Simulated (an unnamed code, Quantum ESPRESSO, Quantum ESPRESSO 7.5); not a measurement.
# 1T-SiS2, 1 layer: response to a perpendicular field

Wanted: polarisability and gap of 1T-SiS2, 1 layer against a perpendicular field.

Main program and level: Quantum ESPRESSO 7.5; plane-wave DFT, PBEsol, GBRV ultrasoft pseudopotentials (geometry and cross-check by the unnamed code with PAW datasets; geometry under PBE).

## 1. Starting point

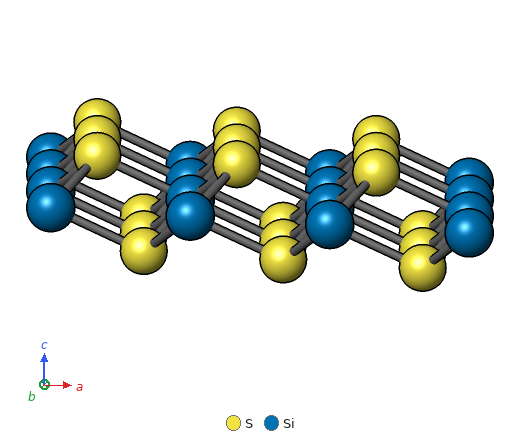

The cell as given, nearly edge on (sulfur yellow, silicon blue). 3×3×1 cells are drawn. Some periodic images of atoms are drawn too.

The cell holds 3 atoms: 2 S and 1 Si. Its edges and angles: a = 3.300 Å, b = 3.300 Å, c = 18.789 Å, α = 90.0°, β = 90.0°, γ = 120.0°. It derives from SiS2. Vacuum lies along c.

This sheet is a model structure: its symmetry is held, and its stability is not tested here.

## 2. Relaxation with the unnamed code

The geometry comes first, from a plane-wave PAW code, so that the later runs on this slab share one structure.

input.yaml

```yaml
crystal:
  lattice:
    - [3.3, 0.0, 0.0]
    - [-1.65, 2.8578838325, 0.0]
    - [0.0, 0.0, 18.788854382]
  atoms:
    - { symbol: S, position: [0.6666666667, 0.3333333333, 0.4523958634] }
    - { symbol: Si, position: [0.0, 0.0, 0.5] }
    - { symbol: S, position: [0.3333333333, 0.6666666667, 0.5476041366] }
kpoints:
  mp_grid: { grid: [12, 12, 1] }
hamiltonian:
  xc: pbe
scf:
  occupations: { method: fermi_dirac, width: 0.05 }
  convergence: { dr2_threshold: 1.0e-08 }
efield:
  axis: 3
  dipole_correction: true
  ramp_position: 0.97
  ramp_width: 0.04
relax:
  f_tol: 0.01
  cell: { fix: [c, alpha, beta] }
output:
  write_potential: true
  write_density: true
  volumetric_format: npy
```

Started as:

```sh
dft run input.yaml --threads 2 --pin off --max-ram 4096MiB --backend cpu --events-out ev --progress --plain --runs-dir out
```

Numbers of over 12 decimals in the logs are rounded to 6 here.

Output:

```text
Warning: relax.cell: scf.convergence.dr2_threshold = 1e-8 eV is looser than the 3e-10 eV advised for a relaxation that steers and ends on the stress (1e-10 eV for each atom of the cell: 3). What an SCF threshold leaves in a stress goes as its square root, and in the free energy as the threshold itself, and one threshold admits the most on a small cell: [figures from the program's tests cut] Set scf.convergence.dr2_threshold to 3e-10 eV or tighter. The threshold is an SCF's pass mark: one that does not reach it within its budget of iterations ends unconverged, or closes short of it on a stop that the run arms, and scf.convergence.dr2_threshold's page says what that costs each kind of run
Engine: dft, x86_64-unknown-linux-gnu
Pseudopotentials: kind: paw
Pseudopotential: S, paw, valence charge 6, recommended cutoff 420 eV (normal), S.paw
Pseudopotential: Si, paw, valence charge 4, recommended cutoff 420 eV (normal), Si.paw
Functional definition: PBE
  parameter kappa = 0.804
  parameter beta = 0.066725
  exchange = pbe_x(kappa = kappa, mu = beta*pi^2/3)
  correlation = pbe_c(beta = beta)
Crystal: 3 atoms, lattice volume = 177.198 Å³
Basis set: ecut = 420 eV, 3519 PW (Γ), exchange–correlation on 48×48×256 points (8 copies of the dense FFT grid, shifted against one another)
Bands: 12, of which v1, the nominal top of the filled ones, is band 8 counted from 1 (7 counted from 0)
Symmetry: 6 space group operations
k-points: 19 of 144 (time reversal used)
Non-local potential: S, projectors of the file, l = 0: 2, l = 1: 2, l = 2: 2
Non-local potential: Si, projectors of the file, l = 0: 2, l = 1: 2, l = 2: 2
PAW form: soft (Blöchl's): semilocal exchange-correlation on the pseudo side does not see the compensation charge
PAW one-centre angular grid: S, 110 points (default); XC on 64 Gauss nodes
PAW one-centre angular grid: Si, 110 points (default); XC on 64 Gauss nodes
Initial density: superposition of atomic densities (neutral atoms: chi_scale 0, normalization atom), corrected by the library's trained network
Initial wavefunctions: pseudopotential atomic-orbital guess
Functional: x = pbe(κ = 0.804, μ = 0.219515), c = pbe(β = 0.066725)
SCF iter   1: F=—  HF=-2438.689966 eV  |F-HF|=—  |Δ(HF+E_count)|=         —  Δρ=2.82e-3  dr2=8.80e-3  ethr=1.77e-3  p=0.000 e·Å  D=1.79e-4 V/Å  ΔV_dip=-0.00 eV  dr2_dipole=1.18e-7  V_vac-E_F(+/−)=4.77/4.77 eV  ⟨swp⟩=9.5  Hψ=2264  notcnv=0
efield: sawtooth ramp at fractional position 0.9700 (set: `efield.ramp_position`, or a place that a band, a saddle search or an elastic batch's reference lends), width 0.0400; the density the first Hamiltonian is built on has a dipole p = 0.000 e·Å; the dipole correction subtracts the counter field D = 1.79e-4 V/Å, which shifts the + side's vacuum level by -0.00 eV against the − side's; the planar-averaged density in the ramp window peaks in size at 2.3e-5 e/Å³
preconditioner: auto → none  [insulator: Δε(μ)=1.672 eV  Ē_g=11.965 eV  σ=0.050 eV  W_gap=1.00  n_scr=10 (ndim 8)  ℏωp=11.2 eV  f_vac=0.693  D(μ)=0.00/eV (n_scr^D=0)  ε∞_Penn≈1.9]
SCF iter   2: F=—  HF=-2438.686881 eV  |F-HF|=—  |Δ(HF+E_count)|=   3.08e-3  Δρ=1.18e-3  dr2=1.40e-3  ethr=5.50e-5  p=-0.000 e·Å  D=-6.72e-5 V/Å  ΔV_dip=0.00 eV  dr2_dipole=2.81e-7  V_vac-E_F(+/−)=4.75/4.75 eV  ⟨swp⟩=3.3  Hψ=617  notcnv=0
SCF iter   3: F=—  HF=-2438.687794 eV  |F-HF|=—  |Δ(HF+E_count)|=   9.12e-4  Δρ=4.11e-4  dr2=6.04e-4  ethr=8.76e-6  p=0.001 e·Å  D=5.51e-4 V/Å  ΔV_dip=-0.01 eV  dr2_dipole=5.60e-6  V_vac-E_F(+/−)=4.79/4.80 eV  ⟨swp⟩=2.9  Hψ=475  notcnv=0
SCF iter   4: F=—  HF=-2438.687829 eV  |F-HF|=—  |Δ(HF+E_count)|=   3.53e-5  Δρ=1.16e-4  dr2=6.53e-5  ethr=3.77e-6  p=-0.001 e·Å  D=-7.60e-4 V/Å  ΔV_dip=0.01 eV  dr2_dipole=1.16e-5  V_vac-E_F(+/−)=4.78/4.76 eV  ⟨swp⟩=2.1  Hψ=363  notcnv=0
SCF iter   5: F=—  HF=-2438.687871 eV  |F-HF|=—  |Δ(HF+E_count)|=   4.16e-5  Δρ=8.16e-5  dr2=5.96e-5  ethr=4.08e-7  p=0.001 e·Å  D=8.09e-4 V/Å  ΔV_dip=-0.02 eV  dr2_dipole=1.27e-5  V_vac-E_F(+/−)=4.76/4.78 eV  ⟨swp⟩=3.2  Hψ=436  notcnv=0
SCF iter   6: F=—  HF=-2438.687867 eV  |F-HF|=—  |Δ(HF+E_count)|=   3.12e-6  Δρ=4.04e-5  dr2=1.35e-5  ethr=3.72e-7  p=0.000 e·Å  D=3.52e-4 V/Å  ΔV_dip=-0.01 eV  dr2_dipole=2.83e-6  V_vac-E_F(+/−)=4.77/4.77 eV  ⟨swp⟩=1.4  Hψ=244  notcnv=0
SCF iter   7: F=—  HF=-2438.687872 eV  |F-HF|=—  |Δ(HF+E_count)|=   4.71e-6  Δρ=8.25e-6  dr2=2.81e-7  ethr=8.41e-8  p=0.000 e·Å  D=5.25e-5 V/Å  ΔV_dip=-0.00 eV  dr2_dipole=4.28e-8  V_vac-E_F(+/−)=4.77/4.77 eV  ⟨swp⟩=2.1  Hψ=274  notcnv=0
SCF iter   8: F=—  HF=-2438.687877 eV  |F-HF|=—  |Δ(HF+E_count)|=   4.76e-6  Δρ=2.03e-6  dr2=1.89e-8  ethr=1.76e-9  p=0.000 e·Å  D=1.68e-5 V/Å  ΔV_dip=-0.00 eV  dr2_dipole=3.33e-9  V_vac-E_F(+/−)=4.77/4.77 eV  ⟨swp⟩=2.6  Hψ=441  notcnv=0
SCF iter   9: F=-2438.687877 eV  HF=-2438.687877 eV  |F-HF|=7.98e-10  |Δ(HF+E_count)|=   4.82e-9  Δρ=6.14e-7  dr2=1.05e-9  ethr=6.25e-11  p=-0.000 e·Å  D=-7.15e-7 V/Å  ΔV_dip=0.00 eV  dr2_dipole=7.53e-12  V_vac-E_F(+/−)=4.77/4.77 eV  ⟨swp⟩=10.9  Hψ=1704  notcnv=0
SCF 1 converged in 9 iterations: F = -2438.687877 eV  dr2 = 1.05e-9
  greatest PAW one-centre occupation: 0.873 electrons in one spin orbital (limit 2), on the S atom at site 0 (counted from 0), in its partial waves of l = 0
relax step   1: F+E_penalty+E_count = -2438.68787695 eV  Δ(F+E_penalty+E_count) = +0.000e0 eV  max|allowed force component| = 6.436e0 eV/Å  Δτ_max = 0.0000 Å  P = +11.723 GPa  Ω = 177.198 Å³  fix = [c, alpha, beta]  reactions: c +10.411 GPa  (9 SCF iters, accepted)
Crystal: 3 atoms, lattice volume = 181.533 Å³
Basis set: ecut = 420 eV, 3567 PW (Γ), exchange–correlation on 48×48×256 points (8 copies of the dense FFT grid, shifted against one another)
Initial density: handed on by an earlier stage of this run
Initial wavefunctions: those handed on with the density
iter 1 solved again at ethr=2.75e-3 eV; its pass at ethr=3.10e-3 eV (dr2=4.41e-1 eV) is discarded
SCF iter   1: F=—  HF=-2440.931677 eV  |F-HF|=—  |Δ(HF+E_count)|=         —  Δρ=1.09e-2  dr2=4.21e-1  ethr=2.75e-3  p=-0.000 e·Å  D=-8.27e-7 V/Å  ΔV_dip=0.00 eV  dr2_dipole=2.68e-12  V_vac-E_F(+/−)=5.24/5.24 eV  ⟨swp⟩=1.0  Hψ=2271  notcnv=0
[...]
SCF iter   6: F=—  HF=-2441.579218 eV  |F-HF|=—  |Δ(HF+E_count)|=   2.04e-5  Δρ=3.78e-5  dr2=1.61e-6  ethr=8.69e-7  p=-0.000 e·Å  D=-3.32e-5 V/Å  ΔV_dip=0.00 eV  dr2_dipole=2.70e-8  V_vac-E_F(+/−)=5.84/5.84 eV  ⟨swp⟩=2.4  Hψ=329  notcnv=0
SCF iter   7: F=—  HF=-2441.579205 eV  |F-HF|=—  |Δ(HF+E_count)|=   1.26e-5  Δρ=1.35e-5  dr2=1.27e-7  ethr=1.01e-8  p=-0.000 e·Å  D=-5.40e-6 V/Å  ΔV_dip=0.00 eV  dr2_dipole=4.97e-10  V_vac-E_F(+/−)=5.84/5.84 eV  ⟨swp⟩=2.7  Hψ=441  notcnv=0
SCF iter   8: F=—  HF=-2441.579205 eV  |F-HF|=—  |Δ(HF+E_count)|=   6.00e-8  Δρ=4.95e-6  dr2=1.76e-8  ethr=7.94e-10  p=-0.000 e·Å  D=-3.14e-6 V/Å  ΔV_dip=0.00 eV  dr2_dipole=1.29e-10  V_vac-E_F(+/−)=5.84/5.84 eV  ⟨swp⟩=1.8  Hψ=317  notcnv=0
SCF iter   9: F=-2441.579205 eV  HF=-2441.579205 eV  |F-HF|=3.73e-11  |Δ(HF+E_count)|=   8.62e-9  Δρ=3.09e-7  dr2=8.65e-11  ethr=6.25e-11  p=-0.000 e·Å  D=-1.01e-6 V/Å  ΔV_dip=0.00 eV  dr2_dipole=2.30e-12  V_vac-E_F(+/−)=5.84/5.84 eV  ⟨swp⟩=9.0  Hψ=1507  notcnv=0
SCF 3 converged in 9 iterations: F = -2441.579205 eV  dr2 = 8.65e-11
  greatest PAW one-centre occupation: 0.867 electrons in one spin orbital (limit 2), on the S atom at site 2 (counted from 0), in its partial waves of l = 0
relax step   3: F+E_penalty+E_count = -2441.57920497 eV  Δ(F+E_penalty+E_count) = -7.544e-1 eV  max|allowed force component| = 5.378e-1 eV/Å  Δτ_max = 0.1979 Å  P = +0.623 GPa  Ω = 177.696 Å³  energy of the carried Pulay correction = -1.666e-5 eV  fix = [c, alpha, beta]  reactions: c +1.251 GPa  (9 SCF iters, accepted)
[...]
relax step   4: F+E_penalty+E_count = -2441.57662278 eV  Δ(F+E_penalty+E_count) = +2.582e-3 eV  max|allowed force component| = 5.526e-1 eV/Å  Δτ_max = 0.0734 Å  P = -0.493 GPa  Ω = 175.962 Å³  energy of the carried Pulay correction = +4.158e-5 eV  fix = [c, alpha, beta]  (8 SCF iters, rejected (line search))
[...]
relax step   5: F+E_penalty+E_count = -2441.59756847 eV  Δ(F+E_penalty+E_count) = -1.836e-2 eV  max|allowed force component| = 6.172e-4 eV/Å  Δτ_max = 0.0352 Å  P = +0.011 GPa  Ω = 177.196 Å³  energy of the carried Pulay correction = +8.094e-8 eV  fix = [c, alpha, beta]  reactions: c +0.000 GPa  (8 SCF iters, accepted)
Initial wavefunctions: pseudopotential atomic-orbital guess (no wavefunctions were taken with the density)
iter 1 solved again at ethr=7.75e-7 eV; its pass at ethr=3.10e-3 eV (dr2=1.24e-4 eV) is discarded
SCF iter   1: F=—  HF=-2441.597525 eV  |F-HF|=—  |Δ(HF+E_count)|=         —  Δρ=7.75e-7  dr2=7.83e-10  ethr=7.75e-7  p=-0.000 e·Å  D=-2.24e-6 V/Å  ΔV_dip=0.00 eV  dr2_dipole=1.14e-11  V_vac-E_F(+/−)=5.76/5.76 eV  ⟨swp⟩=3.3  Hψ=2854  notcnv=0
efield: sawtooth ramp at fractional position 0.9700 (set: `efield.ramp_position`, or a place that a band, a saddle search or an elastic batch's reference lends), width 0.0400; the density the first Hamiltonian is built on has a dipole p = -0.000 e·Å; the dipole correction subtracts the counter field D = -2.24e-6 V/Å, which shifts the + side's vacuum level by +0.00 eV against the − side's; the planar-averaged density in the ramp window peaks in size at 6.0e-8 e/Å³
eigensolver tolerance schedule: the retry pair's looser diagonalisation over-reported the residual by 158407.62 of it (diagonalisation noise at an unbounded share of the residual, at the tolerance the schedule requests for it); recorded, not acted on — ethr = c·dr2/N_el stays at c = 1.0e-1
preconditioner: auto → none  [insulator: Δε(μ)=1.407 eV  Ē_g=10.808 eV  σ=0.050 eV  W_gap=1.00  n_scr=10 (ndim 8)  ℏωp=11.2 eV  f_vac=0.650  D(μ)=0.00/eV (n_scr^D=0)  ε∞_Penn≈2.1]
SCF iter   2: F=—  HF=-2441.597568 eV  |F-HF|=—  |Δ(HF+E_count)|=   4.39e-5  Δρ=6.74e-7  dr2=2.35e-9  ethr=4.89e-12  p=0.000 e·Å  D=1.70e-7 V/Å  ΔV_dip=-0.00 eV  dr2_dipole=4.47e-11  V_vac-E_F(+/−)=5.76/5.76 eV  ⟨swp⟩=16.0  Hψ=2384  notcnv=0
SCF iter   3: F=-2441.597568 eV  HF=-2441.597568 eV  |F-HF|=2.00e-10  |Δ(HF+E_count)|=  4.90e-10  Δρ=3.36e-7  dr2=2.93e-10  ethr=4.89e-12  p=-0.000 e·Å  D=-1.97e-6 V/Å  ΔV_dip=0.00 eV  dr2_dipole=3.68e-11  V_vac-E_F(+/−)=5.76/5.76 eV  ⟨swp⟩=6.8  Hψ=1432  notcnv=0
SCF 6 converged in 3 iterations: F = -2441.597568 eV  dr2 = 2.93e-10
relax step   6: F+E_penalty+E_count = -2441.59756847 eV  Δ(F+E_penalty+E_count) = -2.065e-10 eV  max|allowed force component| = 6.232e-4 eV/Å  Δτ_max = 0.0000 Å  P = +0.009 GPa  Ω = 177.196 Å³  fix = [c, alpha, beta]  reactions: c -0.001 GPa  stress off target by 1.42e-2 GPa on what of the cell is left free  SCF on the basis re-selected at this cell (its energy is not comparable with the rows above)  (3 SCF iters)
basis re-selected at this cell: Δ(F+E_penalty+E_count) = -2.065e-10 eV, ΔP = -0.002 GPa vs the last step (what re-selecting the basis moved, of the pressure what is left beyond the Pulay correction that the steps carried, after the strain that the cell walked since its last selection, with what the two solves' SCF thresholds leave and, on support functions, any second-order correction that the steps lacked; it is no  [...]
SCF converged after 3 iterations
Free energy (F): -2441.597568 eV
Harris-Foulkes:  -2441.597568 eV  (|F-HF|=2.00e-10)
Internal energy: -2441.597568 eV  (E = F + TS)
E sigma→0 (E₀):  -2441.597568 eV
Entropy (-TS):   -0.000000 eV (-0.000 meV/atom)
Fermi energy:    -1.890734 eV
Dipole field:    D = 0.000007 V/Å  (p = 0.000007 e·Å, saw-weighted, corrected)
Work function:   Φ+ = 5.7564 eV   Φ− = 5.7565 eV
Levels:          The Fermi level and band energies are counted from a zero that moves with the ramp; work functions are not
--- Per-component energies (eV) ---
  E_band       = -129.287985
  E_kinetic    = 258.511482
  E_local      = -4705.227981  (includes V_loc(G=0)·N_el)
  E_nonlocal   = 80.386963
  E_hartree    = 2236.469870
  E_xc         = -250.759531
  E_vxc        = -223.589452  (∫ρ·V_xc dr)
  E_paw        = -1713.177808  (= ΣΔE_a)
  E_vpaw       = -12.309145  (= ΣTr[D̂ρ^β])
  E_aug_tail   = 0.000008  (compensation charges beyond the density's cutoff)
  E_efield     = 0.000000  (sawtooth field / dipole correction)
  E_vefield    = -0.000020  (∫n·V_field dr)
  E_ewald      = 1652.199428
  E_smearing   = -0.000000  (= −TS)
  E_closure    = 0.000000  (closes the sum)
  Σ components = -2441.597568   (vs F -2441.597568, Δ=0.00e0)
--- Forces (eV/Å), atoms counted from 1 ---
  atom   1  S      0.00000000     0.00000000     0.00059031
  atom   2  Si     0.00000000    -0.00000000     0.00003141
  atom   3  S      0.00000000    -0.00000000    -0.00062401
  max |Σ_I F_I| component: 2.29e-6 eV/Å
--- Stress (GPa, compression-positive) ---
        0.014228       0.000000       0.000000
        0.000000       0.014228      -0.000000
        0.000000      -0.000000      -0.001443
  P = ⅓ Tr σ = 0.0090 GPa (0.090 kbar)
--- Band table (eV; the first three rows and the last of 19) ---
  k-point 0: bands = [... 4 lower, -3.0451, -3.0451, -2.9861, -2.9861, 1.2282, 1.9305, 2.5911, 2.5911]
  k-point 1: bands = [... 4 lower, -3.6478, -3.5820, -3.1905, -2.6680, 1.5160, 2.3003, 2.7265, 2.7933]
  k-point 2: bands = [... 4 lower, -4.2047, -4.1288, -3.5576, -2.6192, 1.0525, 2.8338, 3.3341, 3.6074]
  k-point 18: bands = [... 4 lower, -7.3888, -6.9099, -3.6336, -3.6336, 0.5502, 3.9421, 3.9421, 5.2395]
--- Relaxed structure (5 steps of the walk, 4 accepted, 1 SCFs on fresh bases) ---
  F+E_penalty+E_count = -2441.59756847 eV   max|allowed force component| = 6.232e-4 eV/Å   (the final SCF, on the basis selected at the relaxed cell)
  cell:  # Å, volume = 177.1956 Å³
    - [3.299978, 0.0, 0]
    - [-1.649989, 2.857864, 0]
    - [0, 0, 18.788854382]
  atoms:
    - { symbol: S, position: [0.666667, 0.333333, 0.429541] }
    - { symbol: Si, position: [0, 0, 0.500000] }
    - { symbol: S, position: [0.333333, 0.666667, 0.570459] }
```

Wall time 13 s (2 threads of AMD EPYC 7R43, shared host); peak memory 0.44 GiB.

The steps of the relaxation:

| step | energy less that of the first step (eV) | largest force component (eV/Å) |
| --- | --- | --- |
| 1 | 0.0000 | 6.4364 |
| 2 | -2.1369 | 3.3731 |
| 3 | -2.8913 | 0.5378 |
| 4 | -2.8887 | 0.5526 |
| 5 | -2.9097 | 0.0006 |
| 6* | -2.9097 | 0.0006 |

Relaxation steps marked * repeat the geometry before them on a plane-wave basis chosen anew for their cell, so energy and pressure can jump there. Relaxation step 4 was tried and not accepted.

Forces are held to the 6 operations that the run works with; a distortion that breaks them can't arise in this run.

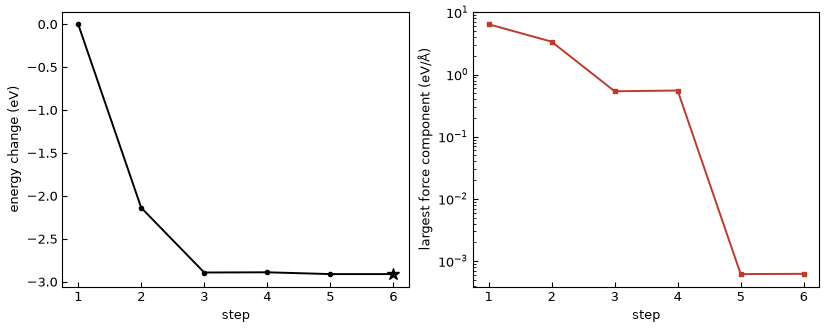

Energy and largest force along the relaxation. Stars mark steps on a basis chosen anew.

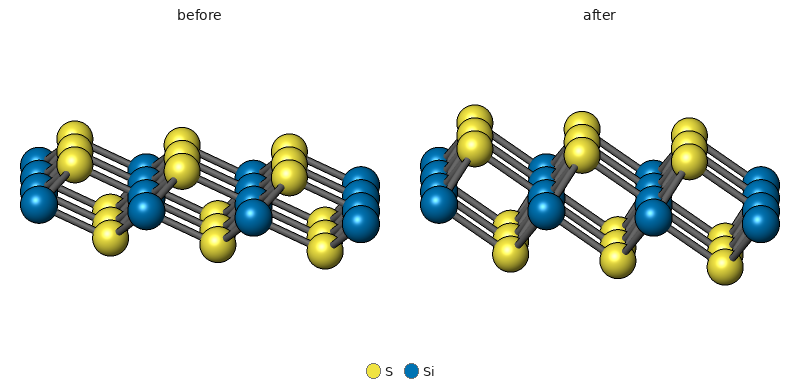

Before and after, at one scale.

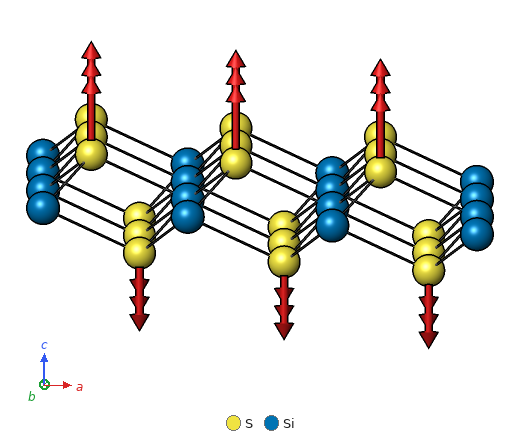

Displacements in the relaxation, exaggerated; the longest in the cell stands for 0.43 Å. 3×3×1 cells are drawn. Some periodic images of atoms are drawn too.

The atoms that moved most (Å):

| atom | dx | dy | dz | length |
| --- | --- | --- | --- | --- |
| S3 | 0.000 | 0.000 | 0.429 | 0.429 |
| S1 | 0.000 | 0.000 | -0.429 | 0.429 |

The relaxed structure:

```xyz
3
Lattice="3.3000 0.0000 0.0000 -1.6500 2.8579 0.0000 0.0000 0.0000 18.7889" Properties=species:S:1:pos:R:3
S     1.6500    0.9526    8.0706
Si    0.0000    0.0000    9.3944
S     0.0000    1.9052   10.7183
```

Numbers from this step:

```
free energy                                                      : -2441.5976 eV
Fermi energy                                                     : -1.891 eV
gap by band count                                                : 1.407 eV
symmetry operations                                              : 6
dipole along the normal                                          : 6.55e-6 e·Å
vacuum level at the upper face over a Fermi level inside the gap : 5.756 eV
vacuum level at the lower face over a Fermi level inside the gap : 5.757 eV
```

[end of part 1 of 6]

[Logs are printed without paths, hosts, clocks, repeated set-up lines and the standing remarks that a program may print on its own settings, such as how far it seeks lower states.]

[Hosts, paths, dates, database ids (printed as entryN), source tags and the programs' standing remarks are cut or masked in the printed files.]

[Maps of the electrostatic potential energy from the unnamed code leave out the sawtooth potential of an applied field or a dipole correction, so their vacuum need not be flat; planar profiles and work functions include it.]
